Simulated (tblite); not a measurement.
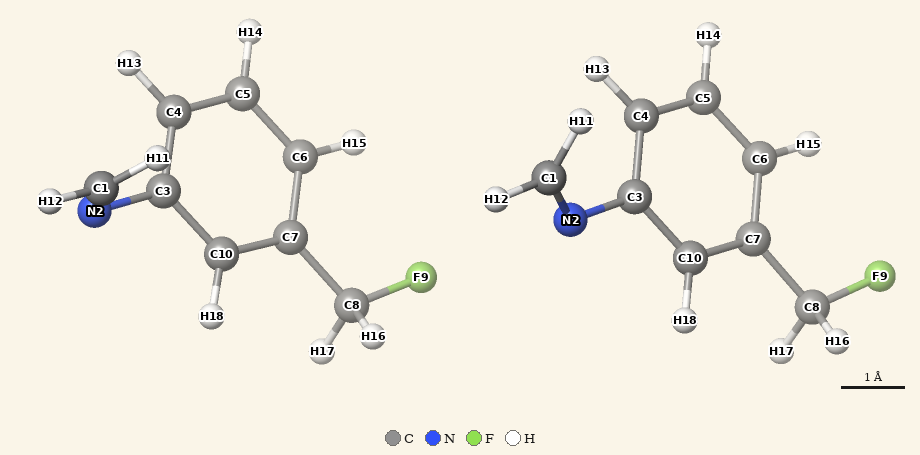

Two geometries of C8H8FN, drawn at one scale. One is the start of a relaxation, the other its converged end. The picture is a ball-and-stick view, seen from a free direction.

Level of theory: GFN2-xTB geometry optimisation, gas phase (tblite 0.8.0). 

> Which one is relaxed?

The right one is the relaxed one. The largest move after the best rigid fit is that of H11, 0.84 Å. Largest moves by element: H 0.84 Å, N 0.35 Å, C 0.26 Å, F 0.18 Å. Among the contacts that change: C1–N2 1.297 → 1.254 Å, C4–C5 1.408 → 1.381 Å, N2–C3 1.405 → 1.384 Å, C3–C4 1.378 → 1.396 Å. Among the angles between lasting bonds that change: C1–N2–C3 115.3° → 123.6°, C5–C4–H13 118.3° → 120.7°. Among other motions, torsion angles change about N2–C3 by about 35°. Over 80 geometry steps the energy falls by 21.2 kJ/mol. Cost: 0.43 s on 1 thread of Arm Neoverse V2, with other jobs on the host.
